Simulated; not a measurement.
**Geometry relaxation of LaYb$_{4}$Ni$_{10}$P$_{10}$**

- system: LaYb$_{4}$Ni$_{10}$P$_{10}$ (25 atoms in the cell)
- method: DFT PBEsol, scalar-relativistic, plane waves, PAW

The run did not end well. It belongs to a series of runs on one base structure; here: 4 Yb, 1 La on the 5 sites of Yb, cell and atoms relaxed. Figures and captions count atoms from 1; the log counts them from 0 in places.

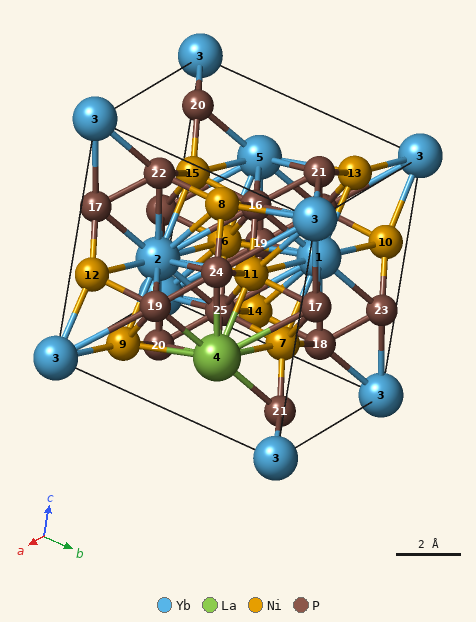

*The input geometry (ball-and-stick view of the cell of the calculation, seen slightly off an axis; atoms are numbered from 1 in the order of the input). An atom can appear more than once, as a periodic image.*

Input:
```yaml
crystal:
  lattice:
    - [1.9155136287, -5.7465408862, -4.6709566394]
    - [5.7465408862, 1.9155136287, 4.6709566394]
    - [-5.7465408862, -1.9155136287, 4.6709566394]
  atoms:
    - { symbol: Yb, position: [0.3990862371, 0.7989892212, 0.6027748849], spin: 1.0 }
    - { symbol: Yb, position: [0.5895220931, 0.1955229731, 0.3931311666], spin: 1.0 }
    - { symbol: Yb, position: [1.000367111, -0.0028046549, 0.0035615061], spin: 1.0 }
    - { symbol: La, position: [0.8003623888, 0.5987044578, 0.2053086086] }
    - { symbol: Yb, position: [0.1993292315, 0.3981810113, 0.7995197861], spin: 1.0 }
    - { symbol: Ni, position: [0.3029244777, 0.3503625764, 0.4554573972] }
    - { symbol: Ni, position: [0.4937266468, 0.7431998079, 0.2432571757] }
    - { symbol: Ni, position: [0.9018516518, 0.5547917282, 0.8547440117] }
    - { symbol: Ni, position: [0.7038453326, 0.1539133206, 0.0515062788] }
    - { symbol: Ni, position: [0.0989279507, 0.950082898, 0.6497022079] }
    - { symbol: Ni, position: [0.7059190731, 0.6474736296, 0.5499724138] }
    - { symbol: Ni, position: [0.9029166384, 0.0533539305, 0.3505973228] }
    - { symbol: Ni, position: [0.2980439782, 0.8510941518, 0.9495160946] }
    - { symbol: Ni, position: [0.1019801721, 0.4480807387, 0.1501810625] }
    - { symbol: Ni, position: [0.494269502, 0.2452557425, 0.7464176758] }
    - { symbol: P, position: [0.5976374772, 0.5751799107, 0.7771411535] }
    - { symbol: P, position: [0.7992278549, 0.9805487707, 0.5768121605] }
    - { symbol: P, position: [0.1999723133, 0.784204239, 0.1801639808] }
    - { symbol: P, position: [-0.0024928062, 0.3815621179, 0.3796655707] }
    - { symbol: P, position: [0.399228973, 0.1819102433, 0.9781992324] }
    - { symbol: P, position: [0.5925369511, 0.8190352267, 0.0182648676] }
    - { symbol: P, position: [0.8085383992, 0.2306807001, 0.8231473738] }
    - { symbol: P, position: [0.1983671294, 0.0214452901, 0.4198711156] }
    - { symbol: P, position: [-0.0015886586, 0.6179856787, 0.621271745] }
    - { symbol: P, position: [0.3987934114, 0.4198925383, 0.2208829226] }
basis:
  ecutwfc: 420
kpoints:
  mp_grid: { grid: [4, 4, 4] }
hamiltonian:
  xc: pbesol
scf:
  occupations: { method: gaussian, width: 0.05 }
  lower_state_search: "off"
output:
  forces: true
  stress: true
  eigenvalues: true
  populations: true
  hubbard: { sites: [{ species: Yb, l: f }] }
  write_density: true
  write_potential: true
  elf: true
  volumetric_format: npy
magnetization:
  spin_polarized: true
relax:
  adjacent_minimum: "off"
  f_tol: 0.03
  max_steps: 45
  cell: { stress_tol: 0.2 }
checkpoint:
  read: start.run
  write: ck
  compress: false
  write_wavefunctions: false
  write_every: 100000
```

Hardware: 8 threads of Arm Neoverse V2, 24 GiB of memory available, shared host.

Launched with:
```bash
dft run input.yaml --threads 8 --pin off --max-ram 14336MiB --backend cpu --events-out ev --progress --plain --runs-dir out
```

Output:
```
Yb: projections on atomic orbitals take those of the free atom [Kr 4d10] 4f14 5s2 5p6 5d0 6s2, of charge +0.00 (hamiltonian.pseudopotentials.projection_atoms); the dataset's partial waves leave at most 1.5e-4 of an orbital's norm unspanned inside its sphere
La: projections on atomic orbitals take those of the free atom [Kr 4d10] 4f0 5s2 5p6 5d1 6s2, of charge +0.00 (hamiltonian.pseudopotentials.projection_atoms); the dataset's partial waves leave at most 1.9e-5 of an orbital's norm unspanned inside its sphere
Engine: dft, aarch64-unknown-linux-gnu
Pseudopotentials: kind: paw
Pseudopotential: Yb, paw, valence charge 24, recommended cutoff 420 eV (normal), Yb.paw
Pseudopotential: La, paw, valence charge 11, recommended cutoff 420 eV (normal), La.paw
Pseudopotential: Ni, paw, valence charge 18, recommended cutoff 420 eV (normal), Ni.paw
Pseudopotential: P, paw, valence charge 5, recommended cutoff 420 eV (normal), P.paw
Functional definition: PBEsol
  exchange = pbesol_x
  correlation = pbesol_c
Crystal: 25 atoms, lattice volume = 342.773 Å³
Basis set: ecut = 420 eV, 6691 PW (Γ), exchange–correlation on 108×108×108 points (8 copies of the dense FFT grid, shifted against one another)
Bands: 205, of which v1, the nominal top of the filled ones, is band 169 counted from 1 (168 counted from 0)
Symmetry: 1 space group operations
Space group: P1 (ITA 1), of the structure as read, at distance tolerance 7.0e-5 Å
Magnetic group: BNS 1.1 (UNI 1), of the structure as read, at distance tolerance 7.0e-5 Å
k-points: 36 of 64 (time reversal used)
Non-local potential: Yb, projectors of the file, l = 0: 3, l = 1: 2, l = 2: 2, l = 3: 3
Non-local potential: La, projectors of the file, l = 0: 3, l = 1: 2, l = 2: 2, l = 3: 3
Non-local potential: Ni, projectors of the file, l = 0: 3, l = 1: 2, l = 2: 3, l = 3: 1
Non-local potential: P, projectors of the file, l = 0: 2, l = 1: 2, l = 2: 2
PAW form: soft (Blöchl's): semilocal exchange-correlation on the pseudo side does not see the compensation charge
PAW frozen core: Yb, regenerated for the run's functional, and the local potential with it (the file was generated under x = pbe(κ = 0.804, μ = 0.2195149727645171), c = pbe(β = 0.06672455060314922))
PAW frozen core: La, regenerated for the run's functional, and the local potential with it (the file was generated under x = pbe(κ = 0.804, μ = 0.2195149727645171), c = pbe(β = 0.06672455060314922))
PAW frozen core: Ni, regenerated for the run's functional, and the local potential with it (the file was generated under x = pbe(κ = 0.804, μ = 0.2195149727645171), c = pbe(β = 0.06672455060314922))
PAW frozen core: P, regenerated for the run's functional, and the local potential with it (the file was generated under x = pbe(κ = 0.804, μ = 0.2195149727645171), c = pbe(β = 0.06672455060314922))
PAW one-centre angular grid: Yb, 590 points (default); XC on 64 Gauss nodes
PAW one-centre angular grid: La, 590 points (default); XC on 64 Gauss nodes
PAW one-centre angular grid: Ni, 590 points (default); XC on 64 Gauss nodes
PAW one-centre angular grid: P, 110 points (default); XC on 64 Gauss nodes
Initial density: read from a saved state, or passed on in memory by an earlier SCF of this step, an earlier step, the calling program or the single point that the run made first
Stability of the state it starts from, as read at its close in the collinear treatment: not read negative (Ritz values of 1 − χ₀K, real part plus size of imaginary part, from 0.68 to 1.0, by its mixing steps under no symmetry); its run was given moments
Starting moments: Σ|m| = 4 μB on 4 of 25 sites; this step starts from the density that it was given
Initial wavefunctions: pseudopotential atomic-orbital guess
Functional: x = pbesol(κ = 0.804, μ = 0.12345679012345678), c = pbesol(β = 0.046)
iter 1 solved again at ethr=2.37e-4 eV; its pass at ethr=3.10e-3 eV (dr2=7.99e-1 eV) is discarded
SCF iter   1: F=—  HF=-126343.509544 eV  |F-HF|=—  |Δ(HF+E_count)|=         —  Δρ=1.21e-2 (↑8.33e-3 ↓1.21e-2)  dr2=7.98e-1  dr2_m=7.10e-2  M=0.210 μB ∫|m|=0.319 μB  β_m=0.30  ethr=2.37e-4  ⟨swp⟩=3.2  Hψ=86660  notcnv=0
preconditioner: auto → Kerker (q_TF=auto, 2.721 Å⁻¹)  [metal: Δε(μ)=0.014 eV  Ē_g=8.917 eV  σ=0.050 eV  W_gap=0.16  n_scr=120 (ndim 8)  ℏωp=31.6 eV  f_vac=0.000  D(μ)=13.95/eV (n_scr^D=120)]
spin=Collinear: Kerker preconditioning applied to the charge; magnetization (m = ρ↑ − ρ↓) channel mixes plain (no charge-response kernel on spin).
SCF iter   2: F=—  HF=-126343.466341 eV  |F-HF|=—  |Δ(HF+E_count)|=   4.32e-2  Δρ=1.18e-2 (↑1.06e-2 ↓1.18e-2)  dr2=1.55e0  dr2_m=4.39e-2  M=0.164 μB ∫|m|=0.265 μB  β_m=0.27  ethr=2.37e-4  ⟨swp⟩=4.1  Hψ=30825  notcnv=0  defer=5
SCF iter   3: F=—  HF=-126343.556733 eV  |F-HF|=—  |Δ(HF+E_count)|=   9.04e-2  Δρ=1.41e-2 (↑1.41e-2 ↓1.17e-2)  dr2=1.95e0  dr2_m=2.87e-2  M=0.210 μB ∫|m|=0.274 μB  β_m=0.21  ethr=2.37e-4  ⟨swp⟩=3.0  Hψ=25726  notcnv=0  defer=1992
SCF iter   4: F=—  HF=-126343.375520 eV  |F-HF|=—  |Δ(HF+E_count)|=   1.81e-1  Δρ=6.30e-3 (↑6.30e-3 ↓4.97e-3)  dr2=2.94e-1  dr2_m=2.13e-2  M=0.152 μB ∫|m|=0.219 μB  β_m=0.17  ethr=2.37e-4  ⟨swp⟩=3.0  Hψ=16317  notcnv=0  defer=1992
SCF iter   5: F=—  HF=-126343.371842 eV  |F-HF|=—  |Δ(HF+E_count)|=   3.68e-3  Δρ=6.68e-3 (↑6.18e-3 ↓6.68e-3)  dr2=5.88e-1  dr2_m=1.04e-2  M=0.097 μB ∫|m|=0.152 μB  β_m=0.19  ethr=8.73e-5  ⟨swp⟩=2.3  Hψ=19135  notcnv=0  defer=1998
SCF iter   6: F=—  HF=-126343.356558 eV  |F-HF|=—  |Δ(HF+E_count)|=   1.53e-2  Δρ=4.00e-3 (↑3.30e-3 ↓4.00e-3)  dr2=1.86e-1  dr2_m=3.09e-3  M=0.060 μB ∫|m|=0.104 μB  β_m=0.24  ethr=8.73e-5  ⟨swp⟩=2.3  Hψ=15242  notcnv=0  defer=1998
SCF iter   7: F=—  HF=-126343.359857 eV  |F-HF|=—  |Δ(HF+E_count)|=   3.30e-3  Δρ=4.79e-3 (↑4.49e-3 ↓4.79e-3)  dr2=3.20e-1  dr2_m=1.91e-3  M=0.048 μB ∫|m|=0.083 μB  β_m=0.16  ethr=5.53e-5  ⟨swp⟩=2.1  Hψ=15628  notcnv=0  defer=1998
SCF iter   8: F=—  HF=-126343.352211 eV  |F-HF|=—  |Δ(HF+E_count)|=   7.65e-3  Δρ=2.79e-3 (↑2.79e-3 ↓2.40e-3)  dr2=9.04e-2  dr2_m=1.26e-3  M=0.042 μB ∫|m|=0.070 μB  β_m=0.54  ethr=5.53e-5  ⟨swp⟩=2.0  Hψ=15611  notcnv=0  defer=2000
SCF iter   9: F=—  HF=-126343.388058 eV  |F-HF|=—  |Δ(HF+E_count)|=   3.58e-2  Δρ=6.39e-3 (↑6.36e-3 ↓6.39e-3)  dr2=5.90e-1  dr2_m=2.27e-4  M=0.018 μB ∫|m|=0.031 μB  β_m=0.32  ethr=2.68e-5  ⟨swp⟩=2.2  Hψ=26882  notcnv=0  defer=2000  recentre
SCF iter  10: F=—  HF=-126343.348646 eV  |F-HF|=—  |Δ(HF+E_count)|=   3.94e-2  Δρ=1.78e-3 (↑1.67e-3 ↓1.78e-3)  dr2=3.78e-2  dr2_m=1.69e-4  M=0.016 μB ∫|m|=0.030 μB  β_m=0.32  ethr=2.68e-5  ⟨swp⟩=2.7  Hψ=24031  notcnv=0  defer=2000
SCF iter  11: F=—  HF=-126343.348116 eV  |F-HF|=—  |Δ(HF+E_count)|=   5.30e-4  Δρ=1.64e-3 (↑1.63e-3 ↓1.64e-3)  dr2=3.68e-2  dr2_m=3.79e-5  M=0.009 μB ∫|m|=0.017 μB  β_m=0.33  ethr=1.12e-5  ⟨swp⟩=1.5  Hψ=17013  notcnv=0  defer=2003
SCF iter  12: F=—  HF=-126343.346860 eV  |F-HF|=—  |Δ(HF+E_count)|=   1.26e-3  Δρ=7.52e-4 (↑7.52e-4 ↓7.44e-4)  dr2=7.82e-3  dr2_m=2.27e-5  M=0.008 μB ∫|m|=0.013 μB  β_m=0.44  ethr=1.09e-5  ⟨swp⟩=1.1  Hψ=12759  notcnv=0  defer=2003
SCF iter  13: F=—  HF=-126343.347221 eV  |F-HF|=—  |Δ(HF+E_count)|=   3.61e-4  Δρ=1.09e-3 (↑1.08e-3 ↓1.09e-3)  dr2=1.79e-2  dr2_m=7.85e-6  M=0.006 μB ∫|m|=0.008 μB  β_m=0.29  ethr=2.32e-6  ⟨swp⟩=1.6  Hψ=14101  notcnv=0  defer=2003  recentre
SCF iter  14: F=—  HF=-126343.347162 eV  |F-HF|=—  |Δ(HF+E_count)|=   5.88e-5  Δρ=9.96e-4 (↑9.95e-4 ↓9.96e-4)  dr2=1.50e-2  dr2_m=1.37e-5  M=0.007 μB ∫|m|=0.010 μB  β_m=0.19  ethr=2.32e-6  ⟨swp⟩=2.0  Hψ=21376  notcnv=0  defer=2003
SCF iter  15: F=—  HF=-126343.346526 eV  |F-HF|=—  |Δ(HF+E_count)|=   6.36e-4  Δρ=1.45e-4 (↑1.33e-4 ↓1.45e-4)  dr2=2.33e-4  dr2_m=1.36e-5  M=0.007 μB ∫|m|=0.009 μB  β_m=0.21  ethr=2.32e-6  ⟨swp⟩=1.9  Hψ=18800  notcnv=0  defer=2003
SCF iter  16: F=—  HF=-126343.346550 eV  |F-HF|=—  |Δ(HF+E_count)|=   2.33e-5  Δρ=2.92e-4 (↑2.83e-4 ↓2.92e-4)  dr2=1.14e-3  dr2_m=6.44e-6  M=0.005 μB ∫|m|=0.006 μB  β_m=0.21  ethr=6.92e-8  ⟨swp⟩=2.0  Hψ=24011  notcnv=0  defer=2003
```

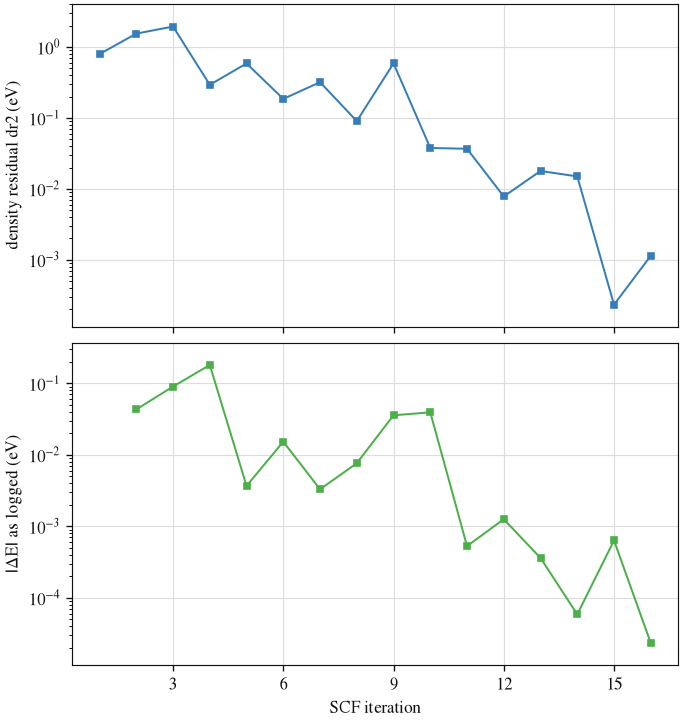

*Convergence of the self-consistent field: density residual dr2 and size of the energy change against the SCF iteration.*

The run ended after 16 iterations.

```
Error: SIGTERM received: cancelled by the caller after 16 completed SCF iterations
```

What the run reported:

| quantity | value |
| --- | --- |
| outcome | stopped at the time limit |
| wall time | 2.1 min (CPU time 16 min) |
| peak memory | 5.1 GiB |

What went wrong:

The run was cut off by its time limit, so the output is incomplete. The electronic state found may not be the lowest one.
